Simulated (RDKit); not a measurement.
C3H10OSi: geometry relaxation

C3H10OSi, SMILES CO[SiH](C)C, computed with MMFF94 (RDKit 2026.09.1).

The geometry comes from this level: PBE0-D4/def2-TZVP.

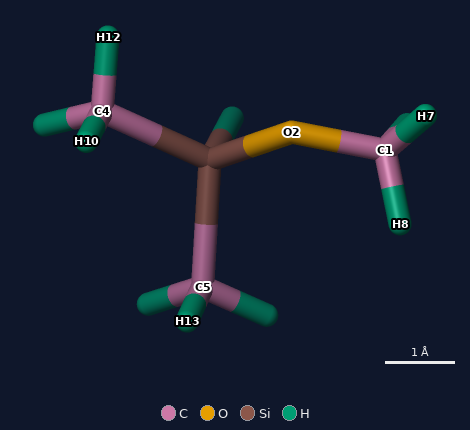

The structure as given in the input (stick view, seen at a tilt; atoms are numbered from 1 in the order of the input). Bond lengths as drawn: C–H 1.09 to 1.10 Å, C–O 1.40 Å, C–Si 1.86 to 1.87 Å, H–Si 1.50 Å and O–Si 1.65 Å.

The input (run.py):
```python
import json
import numpy as np
from rdkit import Chem
from rdkit.Chem import AllChem
from rdkit.Chem import rdDetermineBonds

molecule = Chem.MolFromXYZFile("mol.xyz")
rdDetermineBonds.DetermineBonds(molecule, charge=0)
print("perceived SMILES:", Chem.MolToSmiles(Chem.RemoveHs(molecule)))
symbols = [a.GetSymbol() for a in molecule.GetAtoms()]
start = molecule.GetConformer().GetPositions().copy()

props = AllChem.MMFFGetMoleculeProperties(molecule, mmffVariant="MMFF94")
ff = AllChem.MMFFGetMoleculeForceField(molecule, props)
e0 = ff.CalcEnergy()
print(f"start   E = {e0:.5f} kcal/mol")
path, flag, n = [], 1, 0
while flag and n < 2000:
    flag = ff.Minimize(maxIts=20, forceTol=0.0001)
    n += 20
    path.append((n, ff.CalcEnergy(), molecule.GetConformer().GetPositions().tolist()))
    print(f"{n:5d}   E = {path[-1][1]:.5f} kcal/mol")
print("converged" if flag == 0 else "iteration limit reached")
final = molecule.GetConformer().GetPositions()
for a, p in zip(symbols, final):
    print(f"{a:<2} {p[0]:11.5f} {p[1]:11.5f} {p[2]:11.5f}")
print(f"energy gained {e0 - path[-1][1]:.4f} kcal/mol")
json.dump(dict(symbols=symbols, start=start.tolist(), start_energy=e0, energy=path[-1][1], final=final.tolist(), path=path, success=flag == 0), open("results.json", "w"))
```

File mol.xyz:
```
15

C     -1.013200     0.027800     2.072500
O      0.130800    -0.194600     1.288700
Si     0.071500    -0.411200    -0.346300
C      1.799900    -0.838100    -0.877200
C     -0.565900     1.116300    -1.209900
H     -1.785800    -0.729400     1.888300
H     -0.727900    -0.023700     3.125300
H     -1.447300     1.016900     1.883400
H     -0.866400    -1.539000    -0.641200
H      2.486800    -0.018500    -0.652000
H      1.839000    -1.028900    -1.952800
H      2.155500    -1.731600    -0.359700
H      0.081600     1.975900    -1.018100
H     -0.603700     0.955500    -2.291100
H     -1.576400     1.371700    -0.880700
```

Launch command:
```bash
python run.py
```

Output:
```
perceived SMILES: CO[SiH](C)C
start   E = -2.25309 kcal/mol
   20   E = -3.62481 kcal/mol
   40   E = -3.69267 kcal/mol
   60   E = -3.72490 kcal/mol
   80   E = -3.73962 kcal/mol
  100   E = -3.75107 kcal/mol
  120   E = -3.75589 kcal/mol
  140   E = -3.75843 kcal/mol
  160   E = -3.76012 kcal/mol
  180   E = -3.76085 kcal/mol
  200   E = -3.76111 kcal/mol
  220   E = -3.76125 kcal/mol
  240   E = -3.76133 kcal/mol
  260   E = -3.76136 kcal/mol
  280   E = -3.76136 kcal/mol
  300   E = -3.76136 kcal/mol
  320   E = -3.76136 kcal/mol
  340   E = -3.76137 kcal/mol
  360   E = -3.76137 kcal/mol
converged
C     -1.06819    -0.03312     2.08984
O      0.15500    -0.04140     1.36999
Si     0.11209    -0.31728    -0.27733
C      1.76837    -0.86128    -0.92318
C     -0.48981     1.17264    -1.21398
H     -1.57339    -1.00347     2.02548
H     -0.84127     0.15916     3.14313
H     -1.73196     0.76424     1.73710
H     -0.85342    -1.41942    -0.51107
H      2.52224    -0.08238    -0.77403
H      1.71806    -1.08186    -1.99371
H      2.11037    -1.76449    -0.40896
H      0.17977     2.02512    -1.06514
H     -0.53956     0.96563    -2.28724
H     -1.48981     1.46699    -0.88170
energy gained 1.5083 kcal/mol
```

Trajectory as extended XYZ (Å, eV, eV/Å), 18 frames, from step=20 to step=360:
```
15
Properties=species:S:1:pos:R:3 step=20 energy=-0.15719
C    -1.0611    0.0322    2.0683
O     0.1575   -0.1643    1.3690
Si    0.1137   -0.3867   -0.2864
C     1.8017   -0.8417   -0.9313
C    -0.5387    1.1108   -1.1805
H    -1.7812   -0.7681    1.8638
H    -0.8409    0.0210    3.1419
H    -1.4995    1.0084    1.8255
H    -0.8101   -1.5202   -0.5505
H     2.5212   -0.0397   -0.7414
H     1.7752   -1.0258   -2.0073
H     2.1690   -1.7463   -0.4381
H     0.0939    1.9852   -0.9990
H    -0.5695    0.9318   -2.2578
H    -1.5528    1.3525   -0.8468
15
Properties=species:S:1:pos:R:3 step=40 energy=-0.16013
C    -1.0711    0.0235    2.0701
O     0.1584   -0.1481    1.3813
Si    0.1260   -0.3725   -0.2731
C     1.7947   -0.8485   -0.9370
C    -0.5232    1.1199   -1.1713
H    -1.7467   -0.8254    1.9069
H    -0.8532    0.0834    3.1424
H    -1.5625    0.9584    1.7743
H    -0.8050   -1.4933   -0.5450
H     2.5271   -0.0531   -0.7690
H     1.7461   -1.0372   -2.0129
H     2.1696   -1.7551   -0.4541
H     0.1096    1.9931   -0.9885
H    -0.5518    0.9425   -2.2501
H    -1.5394    1.3615   -0.8447
15
Properties=species:S:1:pos:R:3 step=60 energy=-0.16153
C    -1.0668    0.0062    2.0776
O     0.1596   -0.1171    1.3727
Si    0.1166   -0.3580   -0.2800
C     1.7881   -0.8522   -0.9331
C    -0.5154    1.1361   -1.1888
H    -1.6986   -0.8808    1.9455
H    -0.8399    0.0992    3.1442
H    -1.6088    0.9076    1.7689
H    -0.8245   -1.4776   -0.5286
H     2.5228   -0.0600   -0.7616
H     1.7470   -1.0493   -2.0082
H     2.1449   -1.7587   -0.4360
H     0.1247    2.0048   -1.0086
H    -0.5420    0.9552   -2.2672
H    -1.5293    1.3938   -0.8675
15
Properties=species:S:1:pos:R:3 step=80 energy=-0.16217
C    -1.0709   -0.0024    2.0785
O     0.1604   -0.0908    1.3768
Si    0.1209   -0.3478   -0.2740
C     1.7820   -0.8558   -0.9314
C    -0.5060    1.1458   -1.1899
H    -1.6604   -0.9208    1.9639
H    -0.8473    0.1260    3.1429
H    -1.6544    0.8661    1.7490
H    -0.8281   -1.4599   -0.5250
H     2.5256   -0.0688   -0.7742
H     1.7296   -1.0593   -2.0053
H     2.1408   -1.7614   -0.4347
H     0.1451    2.0100   -1.0211
H    -0.5440    0.9559   -2.2673
H    -1.5149    1.4123   -0.8589
15
Properties=species:S:1:pos:R:3 step=100 energy=-0.16266
C    -1.0686   -0.0124    2.0832
O     0.1577   -0.0828    1.3722
Si    0.1148   -0.3393   -0.2781
C     1.7784   -0.8560   -0.9288
C    -0.5028    1.1536   -1.2004
H    -1.6420   -0.9412    1.9856
H    -0.8398    0.1286    3.1441
H    -1.6695    0.8422    1.7523
H    -0.8383   -1.4503   -0.5201
H     2.5234   -0.0706   -0.7692
H     1.7335   -1.0646   -2.0016
H     2.1308   -1.7612   -0.4249
H     0.1517    2.0147   -1.0355
H    -0.5410    0.9594   -2.2767
H    -1.5097    1.4291   -0.8729
15
Properties=species:S:1:pos:R:3 step=120 energy=-0.16287
C    -1.0696   -0.0166    2.0841
O     0.1580   -0.0693    1.3733
Si    0.1162   -0.3329   -0.2761
C     1.7763   -0.8584   -0.9277
C    -0.4991    1.1582   -1.2010
H    -1.6220   -0.9587    1.9918
H    -0.8425    0.1408    3.1432
H    -1.6891    0.8208    1.7437
H    -0.8395   -1.4414   -0.5192
H     2.5243   -0.0748   -0.7731
H     1.7257   -1.0698   -2.0003
H     2.1260   -1.7631   -0.4218
H     0.1598    2.0172   -1.0416
H    -0.5420    0.9604   -2.2761
H    -1.5041    1.4368   -0.8700
15
Properties=species:S:1:pos:R:3 step=140 energy=-0.16298
C    -1.0691   -0.0211    2.0860
O     0.1566   -0.0646    1.3718
Si    0.1142   -0.3299   -0.2772
C     1.7742   -0.8585   -0.9267
C    -0.4970    1.1617   -1.2056
H    -1.6129   -0.9688    2.0027
H    -0.8407    0.1431    3.1436
H    -1.6980    0.8087    1.7446
H    -0.8442   -1.4368   -0.5161
H     2.5230   -0.0757   -0.7723
H     1.7262   -1.0720   -1.9987
H     2.1228   -1.7627   -0.4190
H     0.1646    2.0188   -1.0479
H    -0.5405    0.9618   -2.2806
H    -1.5008    1.4450   -0.8755
15
Properties=species:S:1:pos:R:3 step=160 energy=-0.16305
C    -1.0688   -0.0260    2.0871
O     0.1566   -0.0537    1.3715
Si    0.1140   -0.3243   -0.2768
C     1.7719   -0.8600   -0.9252
C    -0.4940    1.1664   -1.2082
H    -1.5949   -0.9844    2.0109
H    -0.8411    0.1515    3.1429
H    -1.7134    0.7895    1.7395
H    -0.8474   -1.4291   -0.5153
H     2.5230   -0.0789   -0.7733
H     1.7216   -1.0768   -1.9966
H     2.1171   -1.7641   -0.4142
H     0.1712    2.0217   -1.0545
H    -0.5410    0.9634   -2.2826
H    -1.4962    1.4538   -0.8761
15
Properties=species:S:1:pos:R:3 step=180 energy=-0.16309
C    -1.0685   -0.0287    2.0885
O     0.1557   -0.0502    1.3707
Si    0.1128   -0.3221   -0.2772
C     1.7707   -0.8602   -0.9247
C    -0.4924    1.1684   -1.2110
H    -1.5889   -0.9904    2.0170
H    -0.8409    0.1528    3.1435
H    -1.7193    0.7813    1.7404
H    -0.8501   -1.4262   -0.5123
H     2.5224   -0.0797   -0.7734
H     1.7212   -1.0779   -1.9958
H     2.1152   -1.7638   -0.4131
H     0.1742    2.0226   -1.0587
H    -0.5396    0.9642   -2.2849
H    -1.4939    1.4588   -0.8798
15
Properties=species:S:1:pos:R:3 step=200 energy=-0.16310
C    -1.0686   -0.0302    2.0888
O     0.1556   -0.0468    1.3706
Si    0.1131   -0.3200   -0.2771
C     1.7698   -0.8608   -0.9241
C    -0.4915    1.1701   -1.2115
H    -1.5825   -0.9956    2.0198
H    -0.8410    0.1565    3.1429
H    -1.7247    0.7742    1.7379
H    -0.8506   -1.4230   -0.5130
H     2.5225   -0.0810   -0.7740
H     1.7195   -1.0799   -1.9949
H     2.1131   -1.7643   -0.4112
H     0.1764    2.0238   -1.0609
H    -0.5402    0.9646   -2.2850
H    -1.4924    1.4616   -0.8792
15
Properties=species:S:1:pos:R:3 step=220 energy=-0.16310
C    -1.0684   -0.0307    2.0890
O     0.1554   -0.0459    1.3704
Si    0.1126   -0.3198   -0.2772
C     1.7696   -0.8608   -0.9240
C    -0.4912    1.1705   -1.2122
H    -1.5812   -0.9969    2.0210
H    -0.8412    0.1563    3.1431
H    -1.7256    0.7730    1.7383
H    -0.8515   -1.4229   -0.5121
H     2.5225   -0.0811   -0.7739
H     1.7195   -1.0800   -1.9948
H     2.1128   -1.7642   -0.4110
H     0.1769    2.0240   -1.0617
H    -0.5398    0.9648   -2.2858
H    -1.4919    1.4627   -0.8802
15
Properties=species:S:1:pos:R:3 step=240 energy=-0.16311
C    -1.0681   -0.0324    2.0897
O     0.1552   -0.0425    1.3701
Si    0.1123   -0.3180   -0.2773
C     1.7687   -0.8611   -0.9233
C    -0.4902    1.1720   -1.2135
H    -1.5754   -1.0016    2.0238
H    -0.8412    0.1583    3.1433
H    -1.7301    0.7667    1.7376
H    -0.8529   -1.4203   -0.5115
H     2.5224   -0.0821   -0.7739
H     1.7183   -1.0813   -1.9939
H     2.1110   -1.7645   -0.4095
H     0.1789    2.0248   -1.0642
H    -0.5396    0.9655   -2.2869
H    -1.4905    1.4657   -0.8815
15
Properties=species:S:1:pos:R:3 step=260 energy=-0.16311
C    -1.0682   -0.0325    2.0896
O     0.1551   -0.0424    1.3701
Si    0.1122   -0.3179   -0.2773
C     1.7687   -0.8612   -0.9234
C    -0.4901    1.1721   -1.2136
H    -1.5752   -1.0019    2.0244
H    -0.8412    0.1585    3.1431
H    -1.7305    0.7663    1.7374
H    -0.8530   -1.4202   -0.5113
H     2.5223   -0.0821   -0.7740
H     1.7184   -1.0814   -1.9940
H     2.1109   -1.7644   -0.4094
H     0.1791    2.0249   -1.0643
H    -0.5396    0.9654   -2.2869
H    -1.4903    1.4660   -0.8813
15
Properties=species:S:1:pos:R:3 step=280 energy=-0.16311
C    -1.0682   -0.0329    2.0898
O     0.1550   -0.0418    1.3700
Si    0.1121   -0.3175   -0.2773
C     1.7685   -0.8612   -0.9232
C    -0.4899    1.1725   -1.2138
H    -1.5740   -1.0030    2.0251
H    -0.8413    0.1590    3.1431
H    -1.7315    0.7649    1.7372
H    -0.8532   -1.4197   -0.5112
H     2.5223   -0.0823   -0.7740
H     1.7181   -1.0817   -1.9938
H     2.1106   -1.7645   -0.4091
H     0.1795    2.0250   -1.0648
H    -0.5396    0.9656   -2.2871
H    -1.4900    1.4667   -0.8816
15
Properties=species:S:1:pos:R:3 step=300 energy=-0.16311
C    -1.0682   -0.0330    2.0898
O     0.1550   -0.0417    1.3700
Si    0.1121   -0.3174   -0.2773
C     1.7684   -0.8612   -0.9232
C    -0.4899    1.1725   -1.2139
H    -1.5738   -1.0031    2.0252
H    -0.8413    0.1590    3.1431
H    -1.7316    0.7648    1.7372
H    -0.8533   -1.4196   -0.5111
H     2.5223   -0.0823   -0.7740
H     1.7182   -1.0817   -1.9938
H     2.1105   -1.7645   -0.4091
H     0.1796    2.0250   -1.0649
H    -0.5396    0.9656   -2.2871
H    -1.4899    1.4667   -0.8816
15
Properties=species:S:1:pos:R:3 step=320 energy=-0.16311
C    -1.0682   -0.0331    2.0898
O     0.1550   -0.0414    1.3700
Si    0.1121   -0.3173   -0.2773
C     1.7684   -0.8613   -0.9232
C    -0.4898    1.1726   -1.2140
H    -1.5734   -1.0034    2.0254
H    -0.8413    0.1592    3.1431
H    -1.7319    0.7643    1.7371
H    -0.8534   -1.4194   -0.5111
H     2.5223   -0.0824   -0.7740
H     1.7181   -1.0818   -1.9937
H     2.1104   -1.7645   -0.4090
H     0.1797    2.0251   -1.0651
H    -0.5396    0.9656   -2.2872
H    -1.4898    1.4670   -0.8817
15
Properties=species:S:1:pos:R:3 step=340 energy=-0.16311
C    -1.0682   -0.0331    2.0898
O     0.1550   -0.0414    1.3700
Si    0.1121   -0.3173   -0.2773
C     1.7684   -0.8613   -0.9232
C    -0.4898    1.1726   -1.2140
H    -1.5734   -1.0035    2.0255
H    -0.8413    0.1592    3.1431
H    -1.7320    0.7642    1.7371
H    -0.8534   -1.4194   -0.5111
H     2.5222   -0.0824   -0.7740
H     1.7181   -1.0819   -1.9937
H     2.1104   -1.7645   -0.4090
H     0.1798    2.0251   -1.0651
H    -0.5396    0.9656   -2.2872
H    -1.4898    1.4670   -0.8817
15
Properties=species:S:1:pos:R:3 step=360 energy=-0.16311
C    -1.0682   -0.0331    2.0898
O     0.1550   -0.0414    1.3700
Si    0.1121   -0.3173   -0.2773
C     1.7684   -0.8613   -0.9232
C    -0.4898    1.1726   -1.2140
H    -1.5734   -1.0035    2.0255
H    -0.8413    0.1592    3.1431
H    -1.7320    0.7642    1.7371
H    -0.8534   -1.4194   -0.5111
H     2.5222   -0.0824   -0.7740
H     1.7181   -1.0819   -1.9937
H     2.1104   -1.7645   -0.4090
H     0.1798    2.0251   -1.0651
H    -0.5396    0.9656   -2.2872
H    -1.4898    1.4670   -0.8817
```

Summary:

| quantity | value |
| --- | --- |
| outcome | converged |
| total energy | −0.005994 hartree |
| hardware | 1 thread of Arm Neoverse V1, 24 GiB of memory available, shared host |
| peak memory | 0.076 GiB |

The RDKit run behind this (15 atoms in its input) took 0.2 s on one thread of Arm Neoverse V1. The machine was shared with other jobs.
